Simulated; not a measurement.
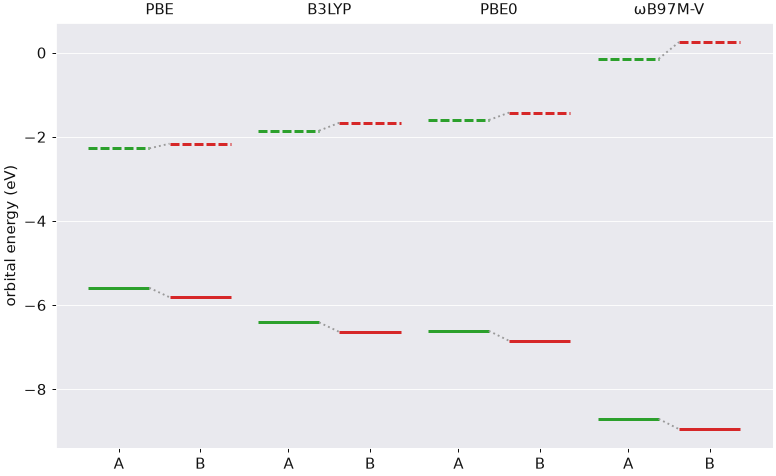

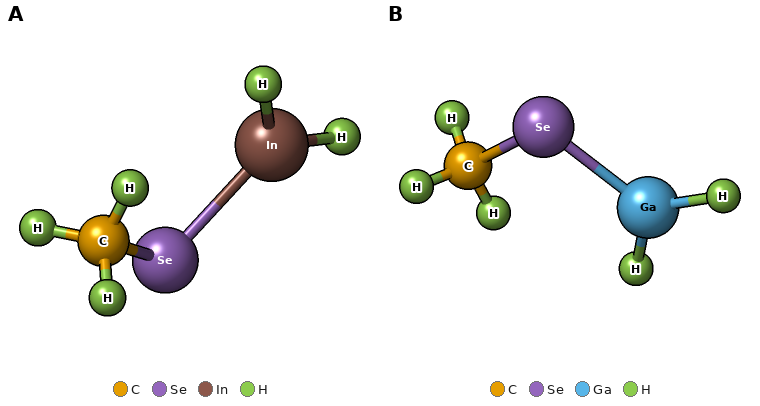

One change: A, CH₅InSe (SMILES C[Se][InH2]), becomes B, CH₅GaSe (SMILES C[Se][GaH2]). InH₂ on Se is replaced by GaH₂. HOMO (solid) and LUMO (dashed) computed in def2-TZVPP at PBE0-D4/def2-TZVP geometries, both minima by their frequencies, gas phase. Empty levels above zero depend strongly on the basis.

### What does the change do to HOMO and LUMO?

PBE: the HOMO falls by 0.23 eV, the LUMO rises by 0.11 eV, and the separation goes from 3.31 to 3.65 eV. B3LYP: the HOMO falls by 0.23 eV, the LUMO rises by 0.19 eV, and the separation goes from 4.56 to 4.98 eV. PBE0: the HOMO falls by 0.24 eV, the LUMO rises by 0.18 eV, and the separation goes from 5.01 to 5.43 eV. ωB97M-V: the HOMO falls by 0.24 eV, the LUMO rises by 0.40 eV, and the separation goes from 8.56 to 9.20 eV.

### Do the functionals agree on the effect?

They agree on the direction for both levels; the HOMO shift lies between −0.24 and −0.23 eV and the LUMO shift between 0.11 and 0.40 eV, while the separations themselves differ by up to 5.6 eV between functionals.

Known limits of this run: core potentials past krypton; spin-orbit coupling is left out, and with In it can shift these values.
